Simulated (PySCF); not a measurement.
# C4H3NO2S: NMR shifts at several levels of theory, part 2 of 2

PySCF 2.14.0. Atoms count from 0. The steps go on from the part before.

## 5. NMR shieldings: PBE0/cc-pVDZ

What the job is given:

```
{"job": {"kind": "nmr", "xc": "PBE0", "basis": "cc-pVDZ", "pop": true}, "charge": 0, "multiplicity": 1}
O      2.430500     1.472700    -0.798050
N      2.008951     0.348766    -0.613439
O      2.636455    -0.678257    -0.746519
C      0.637608     0.233759    -0.202979
C     -0.035664    -0.927925     0.078101
C     -1.375120    -0.658876     0.449459
C     -1.662094     0.686563     0.431699
S     -0.322376     1.649391    -0.025158
H      0.435922    -1.907731     0.013260
H     -2.102885    -1.424631     0.718947
H     -2.611415     1.165703     0.670347
```

Method: GIAO PBE0/cc-pVDZ NMR shielding, non-relativistic, gas phase.

The program printed:

```text
coarse grid: 11064 points
cycle   1  E = -756.7424543396  dE =  2.018e+00  |g| = 1.166e+00  |ddm| = 6.706e+00
cycle   2  E = -756.1588736338  dE =  5.836e-01  |g| = 2.174e+00  |ddm| = 3.736e+00
cycle   3  E = -756.9883265023  dE = -8.295e-01  |g| = 1.637e-01  |ddm| = 2.512e+00
cycle   4  E = -756.9890902034  dE = -7.637e-04  |g| = 1.580e-01  |ddm| = 4.380e-01
cycle   5  E = -756.9947691910  dE = -5.679e-03  |g| = 4.937e-02  |ddm| = 2.271e-01
cycle   6  E = -756.9952258978  dE = -4.567e-04  |g| = 1.537e-02  |ddm| = 6.920e-02
cycle   7  E = -756.9952741321  dE = -4.823e-05  |g| = 4.060e-03  |ddm| = 2.290e-02
cycle   8  E = -756.9952781025  dE = -3.970e-06  |g| = 1.174e-03  |ddm| = 6.866e-03
final grid: 106104 points
cycle   9  E = -757.0088133297  dE =  2.230e-06  |g| = 1.379e-02  |ddm| = 6.167e-02
cycle  10  E = -757.0087260410  dE =  8.729e-05  |g| = 2.421e-02  |ddm| = 5.203e-02
cycle  11  E = -757.0088559075  dE = -1.299e-04  |g| = 1.184e-03  |ddm| = 3.291e-02
cycle  12  E = -757.0088561459  dE = -2.384e-07  |g| = 6.398e-04  |ddm| = 2.118e-03
cycle  13  E = -757.0088562225  dE = -7.661e-08  |g| = 2.190e-04  |ddm| = 8.767e-04
cycle  14  E = -757.0088562315  dE = -8.934e-09  |g| = 5.747e-05  |ddm| = 2.984e-04
cycle  15  E = -757.0088562321  dE = -6.521e-10  |g| = 2.988e-05  |ddm| = 1.068e-04
converged SCF energy = -757.0088562321

GIAO shielding tensors (ppm)
atom      isotropic    diamagn.    paramagn.     s11        s22        s33       span
  0 O     -245.404     397.643    -643.047   -540.789   -359.389    163.965    704.754
  1 N      -95.838     311.038    -406.877   -236.001   -122.256     70.741    306.742
  2 O     -232.293     397.596    -629.889   -541.958   -360.943    206.022    747.980
  3 C       38.270     256.889    -218.619     -8.626     47.626     75.810     84.435
  4 C       70.581     254.786    -184.205      1.650     40.053    170.039    168.389
  5 C       72.054     251.976    -179.922     -2.219     55.657    162.723    164.942
  6 C       62.308     258.610    -196.302    -27.420     58.356    155.988    183.408
  7 S      350.398    1059.237    -708.838    229.459    331.654    490.082    260.623
  8 H       23.600      30.946      -7.346     20.934     23.946     25.919      4.986
  9 H       24.398      29.605      -5.208     21.304     24.532     27.357      6.053
 10 H       24.113      29.890      -5.777     21.250     24.540     26.551      5.301
```

Run time: 13 s. Hardware: 1 thread of Arm Neoverse V1, shared host; peak memory 0.73 GiB.

Key values: δ C3 158.5, C6 134.4, C4 126.2, C5 124.7, H8 7.69, H10 7.18 ppm.

## 6. NMR shieldings: PBE0/cc-pVTZ

Settings changed since step 5:

```diff
@@ -1,2 +1,2 @@
-{"job": {"kind": "nmr", "xc": "PBE0", "basis": "cc-pVDZ", "pop": true}, "charge": 0, "multiplicity": 1}
+{"job": {"kind": "nmr", "xc": "PBE0", "basis": "cc-pVTZ", "pop": true}, "charge": 0, "multiplicity": 1}
 O      2.430500     1.472700    -0.798050
```

Level: GIAO PBE0/cc-pVTZ NMR shielding, non-relativistic, gas phase.

The program printed:

```text
coarse grid: 11064 points
cycle   1  E = -756.8868592806  dE =  1.961e+00  |g| = 1.171e+00  |ddm| = 6.917e+00
cycle   2  E = -756.2962430410  dE =  5.906e-01  |g| = 2.249e+00  |ddm| = 3.412e+00
cycle   3  E = -757.1235935015  dE = -8.274e-01  |g| = 1.656e-01  |ddm| = 2.277e+00
cycle   4  E = -757.1234400137  dE =  1.535e-04  |g| = 1.690e-01  |ddm| = 4.227e-01
cycle   5  E = -757.1298011629  dE = -6.361e-03  |g| = 4.802e-02  |ddm| = 2.247e-01
cycle   6  E = -757.1301992582  dE = -3.981e-04  |g| = 1.597e-02  |ddm| = 6.555e-02
cycle   7  E = -757.1302464458  dE = -4.719e-05  |g| = 4.577e-03  |ddm| = 2.257e-02
cycle   8  E = -757.1302513203  dE = -4.874e-06  |g| = 1.409e-03  |ddm| = 7.257e-03
final grid: 106104 points
cycle   9  E = -757.1226704595  dE = -2.836e-05  |g| = 1.581e-02  |ddm| = 9.402e-02
cycle  10  E = -757.1225622591  dE =  1.082e-04  |g| = 2.767e-02  |ddm| = 5.128e-02
cycle  11  E = -757.1227192481  dE = -1.570e-04  |g| = 1.453e-03  |ddm| = 3.341e-02
cycle  12  E = -757.1227195290  dE = -2.809e-07  |g| = 9.093e-04  |ddm| = 2.506e-03
cycle  13  E = -757.1227196849  dE = -1.559e-07  |g| = 3.008e-04  |ddm| = 1.222e-03
cycle  14  E = -757.1227196997  dE = -1.484e-08  |g| = 9.479e-05  |ddm| = 4.100e-04
cycle  15  E = -757.1227197016  dE = -1.855e-09  |g| = 3.525e-05  |ddm| = 1.383e-04
cycle  16  E = -757.1227197019  dE = -2.888e-10  |g| = 1.024e-05  |ddm| = 5.471e-05
converged SCF energy = -757.1227197019

GIAO shielding tensors (ppm)
atom      isotropic    diamagn.    paramagn.     s11        s22        s33       span
  0 O     -267.728     400.139    -667.866   -569.223   -379.092    145.132    714.355
  1 N     -115.445     303.391    -418.836   -257.748   -147.197     58.611    316.360
  2 O     -256.933     401.081    -658.014   -573.880   -383.214    186.296    760.176
  3 C       25.796     255.039    -229.243    -24.261     34.682     66.968     91.229
  4 C       55.328     256.045    -200.717    -16.737     22.112    160.609    177.346
  5 C       57.358     255.679    -198.322    -21.864     40.965    152.972    174.836
  6 C       48.232     254.803    -206.571    -46.891     44.902    146.685    193.576
  7 S      303.653    1057.966    -754.314    176.094    281.822    453.042    276.948
  8 H       23.291      30.895      -7.604     20.910     23.623     25.341      4.431
  9 H       24.245      30.006      -5.761     21.356     24.294     27.084      5.727
 10 H       23.813      29.243      -5.430     21.120     24.072     26.247      5.127
```

Wall time 43 s (1 thread of Arm Neoverse V1, shared host); peak memory 1.2 GiB.

In short: δ C3 161.5, C6 139.1, C4 132.0, C5 129.9, H8 8.00, H10 7.48 ppm.

## 7. NMR shieldings: PBE0/aug-cc-pVDZ

Settings changed since step 6:

```diff
@@ -1,2 +1,2 @@
-{"job": {"kind": "nmr", "xc": "PBE0", "basis": "cc-pVTZ", "pop": true}, "charge": 0, "multiplicity": 1}
+{"job": {"kind": "nmr", "xc": "PBE0", "basis": "aug-cc-pVDZ", "pop": true}, "charge": 0, "multiplicity": 1}
 O      2.430500     1.472700    -0.798050
```

Level: GIAO PBE0/aug-cc-pVDZ NMR shielding, non-relativistic, gas phase.

The program printed:

```text
coarse grid: 11064 points
cycle   1  E = -756.7887774786  dE =  1.997e+00  |g| = 1.118e+00  |ddm| = 1.026e+01
cycle   2  E = -756.2245452694  dE =  5.642e-01  |g| = 2.129e+00  |ddm| = 5.219e+00
cycle   3  E = -757.0170744184  dE = -7.925e-01  |g| = 1.537e-01  |ddm| = 3.667e+00
cycle   4  E = -757.0175891653  dE = -5.147e-04  |g| = 1.503e-01  |ddm| = 7.084e-01
cycle   5  E = -757.0227796200  dE = -5.190e-03  |g| = 4.517e-02  |ddm| = 3.342e-01
cycle   6  E = -757.0231662660  dE = -3.866e-04  |g| = 1.320e-02  |ddm| = 9.000e-02
cycle   7  E = -757.0232000955  dE = -3.383e-05  |g| = 4.225e-03  |ddm| = 2.981e-02
cycle   8  E = -757.0232046113  dE = -4.516e-06  |g| = 1.057e-03  |ddm| = 1.106e-02
final grid: 106104 points
cycle   9  E = -757.0367949432  dE = -2.851e-06  |g| = 1.393e-02  |ddm| = 2.269e-01
cycle  10  E = -757.0366978946  dE =  9.705e-05  |g| = 2.512e-02  |ddm| = 8.111e-02
cycle  11  E = -757.0368381497  dE = -1.403e-04  |g| = 1.232e-03  |ddm| = 5.001e-02
cycle  12  E = -757.0368383968  dE = -2.471e-07  |g| = 7.235e-04  |ddm| = 3.200e-03
cycle  13  E = -757.0368384945  dE = -9.771e-08  |g| = 2.225e-04  |ddm| = 1.185e-03
cycle  14  E = -757.0368385037  dE = -9.194e-09  |g| = 6.351e-05  |ddm| = 4.662e-04
cycle  15  E = -757.0368385045  dE = -8.272e-10  |g| = 3.110e-05  |ddm| = 1.950e-04
converged SCF energy = -757.0368385045

GIAO shielding tensors (ppm)
atom      isotropic    diamagn.    paramagn.     s11        s22        s33       span
  0 O     -233.245     392.094    -625.339   -516.466   -333.887    150.618    667.084
  1 N      -90.339     304.481    -394.820   -224.851   -122.960     76.793    301.644
  2 O     -222.095     395.167    -617.262   -516.662   -338.915    189.293    705.955
  3 C       37.811     222.081    -184.270     -9.290     44.692     78.031     87.320
  4 C       69.350     228.589    -159.239      0.928     36.893    170.228    169.300
  5 C       71.916     221.415    -149.499     -3.020     56.457    162.310    165.330
  6 C       59.788     247.050    -187.262    -31.586     55.917    155.034    186.620
  7 S      344.236    1052.535    -708.299    219.402    325.075    488.230    268.828
  8 H       23.276      32.656      -9.379     21.027     23.515     25.287      4.260
  9 H       24.283      34.978     -10.695     21.481     24.346     27.021      5.540
 10 H       23.838      39.632     -15.794     21.277     23.946     26.291      5.014
```

Wall time 28 s (1 thread of Arm Neoverse V1, shared host); peak memory 1.1 GiB.

This run: δ C3 157.3, C6 135.3, C4 125.8, C5 123.2, H8 8.12, H10 7.56 ppm.

## 8. NMR shieldings: PBE0/IGLO-III

Settings changed since step 7:

```diff
@@ -1,2 +1,2 @@
-{"job": {"kind": "nmr", "xc": "PBE0", "basis": "aug-cc-pVDZ", "pop": true}, "charge": 0, "multiplicity": 1}
+{"job": {"kind": "nmr", "xc": "PBE0", "basis": "IGLO-III", "pop": true}, "charge": 0, "multiplicity": 1}
 O      2.430500     1.472700    -0.798050
```

Level: GIAO PBE0/IGLO-III NMR shielding, non-relativistic, gas phase.

The program printed:

```text
coarse grid: 11064 points
cycle   1  E = -756.8835819961  dE =  1.935e+00  |g| = 1.188e+00  |ddm| = 2.785e+00
cycle   2  E = -756.2742103332  dE =  6.094e-01  |g| = 2.279e+00  |ddm| = 1.411e+00
cycle   3  E = -757.1233874972  dE = -8.492e-01  |g| = 1.654e-01  |ddm| = 9.518e-01
cycle   4  E = -757.1224313705  dE =  9.561e-04  |g| = 1.795e-01  |ddm| = 1.963e-01
cycle   5  E = -757.1294278229  dE = -6.996e-03  |g| = 5.028e-02  |ddm| = 1.019e-01
cycle   6  E = -757.1298642601  dE = -4.364e-04  |g| = 1.611e-02  |ddm| = 2.745e-02
cycle   7  E = -757.1299111823  dE = -4.692e-05  |g| = 5.063e-03  |ddm| = 1.073e-02
cycle   8  E = -757.1299172749  dE = -6.093e-06  |g| = 1.368e-03  |ddm| = 3.490e-03
final grid: 106104 points
cycle   9  E = -757.1331680229  dE = -6.626e-05  |g| = 1.516e-02  |ddm| = 5.647e-02
cycle  10  E = -757.1330714049  dE =  9.662e-05  |g| = 2.606e-02  |ddm| = 2.178e-02
cycle  11  E = -757.1332103607  dE = -1.390e-04  |g| = 1.678e-03  |ddm| = 1.492e-02
cycle  12  E = -757.1332107069  dE = -3.462e-07  |g| = 1.014e-03  |ddm| = 1.200e-03
cycle  13  E = -757.1332108969  dE = -1.900e-07  |g| = 3.627e-04  |ddm| = 5.464e-04
cycle  14  E = -757.1332109172  dE = -2.031e-08  |g| = 1.299e-04  |ddm| = 1.995e-04
cycle  15  E = -757.1332109206  dE = -3.446e-09  |g| = 3.414e-05  |ddm| = 7.621e-05
cycle  16  E = -757.1332109209  dE = -2.690e-10  |g| = 1.005e-05  |ddm| = 2.801e-05
converged SCF energy = -757.1332109209

GIAO shielding tensors (ppm)
atom      isotropic    diamagn.    paramagn.     s11        s22        s33       span
  0 O     -285.663     394.112    -679.775   -591.100   -395.206    129.315    720.414
  1 N     -127.764     317.128    -444.893   -272.015   -163.004     51.725    323.740
  2 O     -275.544     394.563    -670.107   -598.439   -400.077    171.884    770.323
  3 C       16.870     259.727    -242.857    -34.481     25.589     59.501     93.981
  4 C       47.613     260.812    -213.199    -25.908     12.873    155.875    181.782
  5 C       50.498     256.073    -205.575    -31.156     34.033    148.619    179.775
  6 C       40.530     257.119    -216.589    -58.247     38.208    141.628    199.875
  7 S      267.207    1061.652    -794.445    135.363    243.531    422.729    287.366
  8 H       23.286      31.808      -8.522     20.918     23.643     25.297      4.379
  9 H       24.311      30.139      -5.828     21.375     24.432     27.127      5.752
 10 H       23.864      29.671      -5.807     21.174     24.108     26.309      5.135
```

Run time: 47 s. Hardware: 1 thread of Arm Neoverse V1, shared host; peak memory 1.2 GiB.

Key values: δ C3 166.9, C6 143.2, C4 136.2, C5 133.3, H8 8.09, H10 7.51 ppm.

## 9. Side by side: NMR shifts

Shifts (ppm) of some atoms, chosen among heavy atoms and hydrogens apart, means over like atoms, with basis size and wall time:

```tsv
run	C4	C5	H8	H10	O0	N1	S7	functions	time
PBE0/def2-SVP	125.2	123.4	7.73	7.03	583.1	363.5	216	131	12 s
PBE0/def2-TZVP	133.3	130.7	8.06	7.50	600.5	386.3	253	272	38 s
PBE0/cc-pVDZ	126.2	124.7	7.69	7.18	582.2	369.0	199	131	13 s
PBE0/cc-pVTZ	132.0	129.9	8.00	7.48	597.2	382.2	221	286	43 s
PBE0/aug-cc-pVDZ	125.8	123.2	8.12	7.56	563.6	360.2	214	215	28 s
PBE0/IGLO-III	136.2	133.3	8.09	7.51	607.8	388.3	252	319	47 s
```

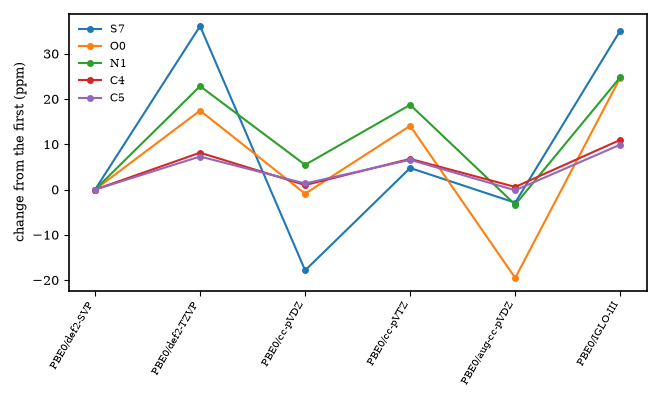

How five of the tabulated atoms move from run to run.

## 10. What came out

What follows sums up all 2 parts.

| quantity | value |
| --- | --- |
| point group | Cs |
| rotational constants (main isotopes) | 3.83, 1.53, 1.09 GHz |
| 13C shifts against TMS (PBE0/def2-SVP) | 157.1, 133.8, 125.2, 123.4 ppm |
| 1H shifts against TMS (PBE0/def2-SVP) | 7.73, 7.03, 6.83 ppm |
| 17O shifts against H2O (PBE0/def2-SVP, means over atoms taken as alike) | 583.1 ppm |
| 15N shifts against NH3 (PBE0/def2-SVP) | 363.5 ppm |
| 33S shifts against CS2 (PBE0/def2-SVP) | 216 ppm |
| range of the shift of S7 | 199 to 253 ppm |

Single values in the summary come from the first run of each kind that ended normally (PBE0/def2-SVP), which need not be the best level. Relaxing lowered the energy by 0.150 eV in 11 steps; the close pair that moved most is N1–C3, from 1.368 to 1.436 Å. No frequency check was run at this level, so the end point may be a saddle. At PBE0/def2-SVP: The largest span, 762 ppm, is at O0, O2, where the paramagnetic term is -628 ppm. NICS(1)zz of -24 ppm above the planar ring from C3 marks a diatropic (aromatic) ring current. Across the 6 runs the shift of S7 moves most, between 199 (PBE0/cc-pVDZ) and 253 ppm (PBE0/def2-TZVP).
